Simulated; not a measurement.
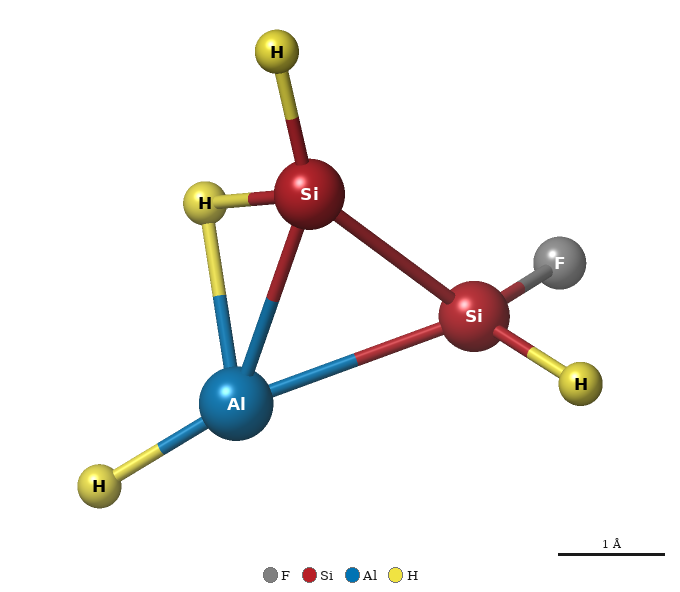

The structure as it stands in the input.

Input:

```yaml
crystal:
  periodic: [false, false, false]
  atoms:
    - {symbol: F, position_ang: [-1.893840, -1.526291, 0.928004]}
    - {symbol: Si, position_ang: [-0.863024, -0.290422, 0.925367]}
    - {symbol: Al, position_ang: [-0.253922, 1.179580, -0.883319]}
    - {symbol: Si, position_ang: [1.278615, -0.275952, 0.136572]}
    - {symbol: H, position_ang: [-0.959960, 0.315963, 2.277416]}
    - {symbol: H, position_ang: [-0.470860, 2.052903, -2.185289]}
    - {symbol: H, position_ang: [2.533344, -1.088331, 0.085067]}
    - {symbol: H, position_ang: [0.721748, -0.424451, -1.339518]}
basis:
  gaussian: {orbitals: "6-31G*"}
hamiltonian: {xc: {name: revPBE}, dispersion: d3bjatm}
md: {timestep: 2 fs, n_steps: 30, ensemble: nvt_nose_hoover, temperature: 1000, initial_velocities: maxwell_boltzmann, seed: 225}
```

It was started with:

```sh
dft run in.yaml --threads 2 --pin off --events-out ev --progress --plain --max-ram 4352MiB
```

What the program printed (its end):

```
mean field -25126.52481686 eV, -923.3827556495 hartree, gradient 8.1e-6 eV, S^2 0.000000; 1 other end points of the search recorded, 0 dependent functions left out
the calculation of the forces begins
reference -25126.52487621 eV, -923.3827578305 hartree; 27, 27 occupied and 53, 53 virtual orbitals, 916 factors
md step    30: t =    60.00 fs  T =   505.9 K  F+E_penalty+E_count = -25126.93812481 eV  E_kin = 0.392356 eV  conserved = -25126.61294992 eV  (29 SCF iters, 5 dispersion substeps)
Total energy: -25126.93818416 eV, -923.3979466175 hartree
Atom 0 at    -2.081809    -1.475175     0.935950 Å, force     1.416407     0.646881     0.214219 eV/Å
Atom 1 at    -0.775680    -0.373787     0.923806 Å, force    -1.953824    -0.781680    -1.621537 eV/Å
Atom 2 at    -0.300845     1.207291    -0.926231 Å, force    -0.419041     0.043598    -0.109999 eV/Å
Atom 3 at     1.356604    -0.266002     0.176199 Å, force     0.437953     0.305846    -1.382836 eV/Å
Atom 4 at    -0.714406     0.287626     2.188416 Å, force    -0.168442     0.544535     1.485411 eV/Å
Atom 5 at    -1.001718     2.217151    -2.183274 Å, force     0.773338    -0.785674     0.854357 eV/Å
Atom 6 at     2.808823    -0.740563     0.146410 Å, force    -0.175304    -0.169742     0.112137 eV/Å
Atom 7 at     0.923813    -0.567801    -1.375591 Å, force     0.088913     0.196236     0.448249 eV/Å
Dipole moment:     0.263004     0.254075    -0.057989 e Å
```

The calculation finished and met its thresholds.

Run time: the run behind this (8 atoms in its input) took 49 s of wall time on 2 threads of Arm Neoverse V1. The host was shared, so the time is rough. The program was a development build.
